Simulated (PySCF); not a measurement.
## Electronic structure of CH₂O₂ (SMILES O=CO) in real space

```xyz
5

O    -0.6909    1.1451    0.0107
C    -0.4122   -0.0195   -0.0089
O     0.8260   -0.5105   -0.0132
H    -1.1505   -0.8471   -0.0262
H     1.4445    0.2379    0.0026
```

Geometry: PBE0-D3(BJ)/ma-def2-SVP.

Method: PySCF 2.14.0, density-fitted response routines, DFT single point, gas phase, functional PBE0.

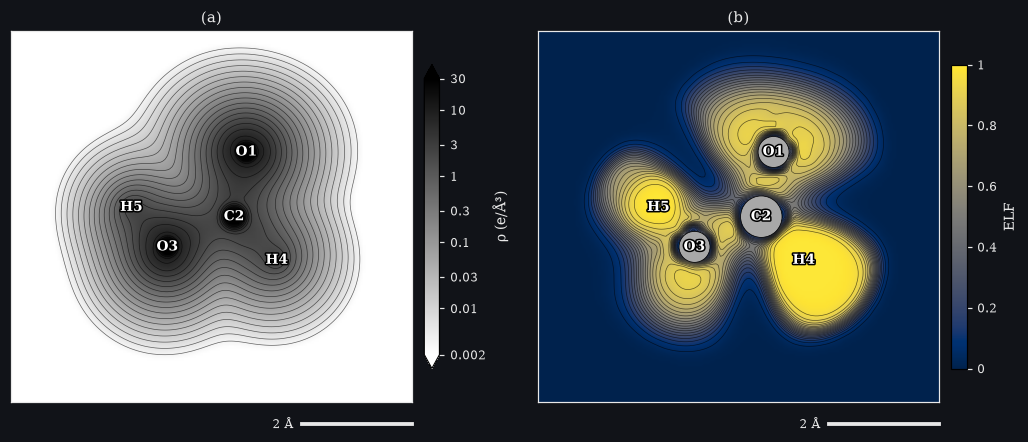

Figure 1. (a) total electron density; (b) ELF on the molecular plane. Grey discs cover the atomic cores in the ELF map.

**Read the bonding off the picture.**

The plane passes through O, C and H nuclei.
C–O (1.20 Å): the density is about 3.5 e/Å³ at the midpoint; the ELF peaks at about 0.85 between the atoms (a short, multiple covalent bond).
O–H (0.97 Å): the density is about 3.8 e/Å³ at the midpoint; the ELF climbs to about 1 towards the hydrogen, as it does in any bond to H; an ordinary covalent bond to hydrogen.
C–O (1.33 Å): ρ at the midpoint is about 2.5 e/Å³; the ELF peaks at about 0.90 between the atoms, as expected for a shared but strongly polarised pair.
C–H (1.11 Å): ρ at the midpoint is about 2.1 e/Å³; the ELF climbs to about 1 towards the hydrogen (a covalent bond by its length).
The ELF also peaks beside O3 and O1, away from the bonds: lone-pair regions.

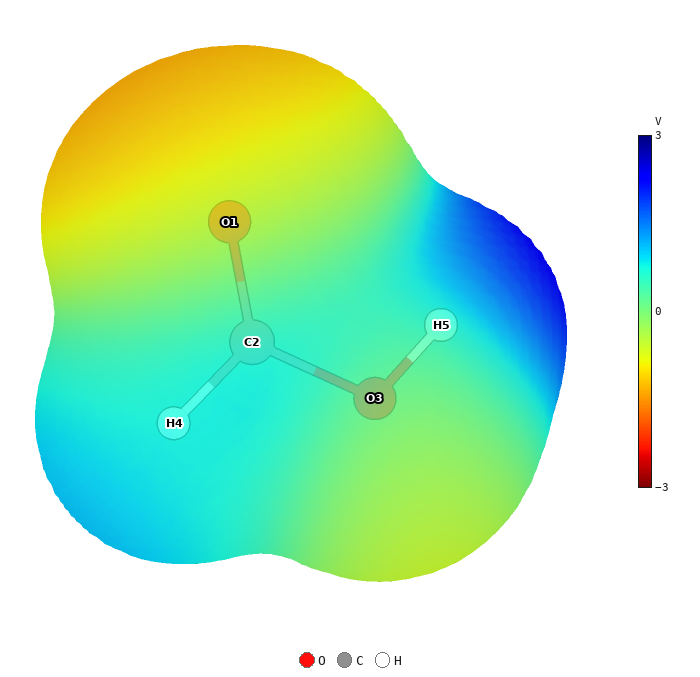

Figure 2. The molecular electrostatic potential painted on the density surface at 0.001 e/bohr³, seen at a tilt; red is negative and blue positive.

**Describe the electrostatic potential map.**

The most negative region (about −1.3 V) lies over O1, the most positive (about +2.3 V) over H5. O1 is a likely acceptor of a hydrogen bond.

The PySCF run behind this (5 atoms in its input) took 3.6 s on one thread of Arm Neoverse N1, with a peak memory of 0.42 GiB. The host was shared with other jobs.
